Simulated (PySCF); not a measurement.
# Single-point calculation of GeBrF

System: GeBrF, SMILES [F][Ge][Br].
Method: B2PLYP/def2-TZVPP, RKS (PySCF 2.14.0).

The geometry was optimised with PBE0-D4/def2-TZVP.

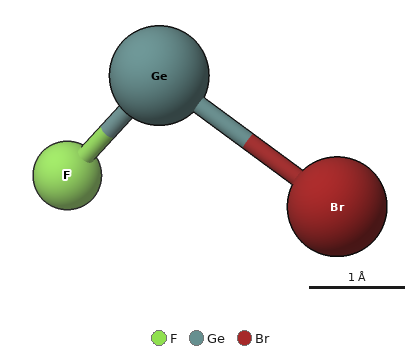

The structure (ball-and-stick view, seen at a tilt). Sticks mark near contacts. Bond lengths as drawn: Br–Ge 2.34 Å and F–Ge 1.75 Å.

**Input (calc.py)**
```python
# [F][Ge][Br]
from pyscf import gto, dft, mp

mol = gto.Mole()
mol.atom = 'F -0.740737 1.253003 -0.278486; Ge -0.659112 -0.488449 -0.410669; Br 1.386649 -0.830687 0.673937'
mol.verbose = 3
mol.charge = 0
mol.basis = 'def2-tzvpp'
mol.max_memory = 1860
mol.build()

ks = dft.RKS(mol, xc='0.53*HF + 0.47*B88, 0.73*LYP')
ks.grids.level = 5
ks.conv_tol = 1e-10
ks.kernel()
if not ks.converged:
    ks = ks.newton().run(ks.mo_coeff, ks.mo_occ)

pt = mp.MP2(ks, frozen=19).run()
etot = ks.e_tot + 0.27 * pt.e_corr
print('PT2 part  %.8f' % (0.27 * pt.e_corr))
print('Final energy', etot)
```

Run as:
```bash
OMP_NUM_THREADS=1 python calc.py
```

**What the program printed**
```
converged SCF energy = -4750.0903608207
E(RMP2) = -4750.98905815265  E_corr = -0.89869733194957
E(SCS-RMP2) = -4750.93695570039  E_corr = -0.846594879697535
PT2 part  -0.24264828
Final energy -4750.333009100322
```

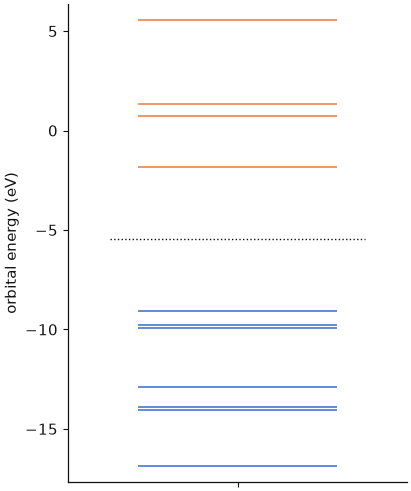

Orbital energies near the frontier; the dotted line parts filled from empty levels, and levels within 0.02 eV of each other stand side by side. Highest filled −9.10 eV, lowest empty −1.84 eV, 7.26 eV apart.

**Summary**

- outcome: converged
- total energy: −4750.333009 hartree
- SCF energy: −4750.090361 hartree
- basis functions: 127
- HOMO: −9.10 eV
- LUMO: −1.84 eV
- dipole moment: 2.40 D
- hardware: 1 thread of Intel Xeon (Granite Rapids), 96 GiB of memory available, shared host
- wall time: 14 s
- peak memory: 0.74 GiB
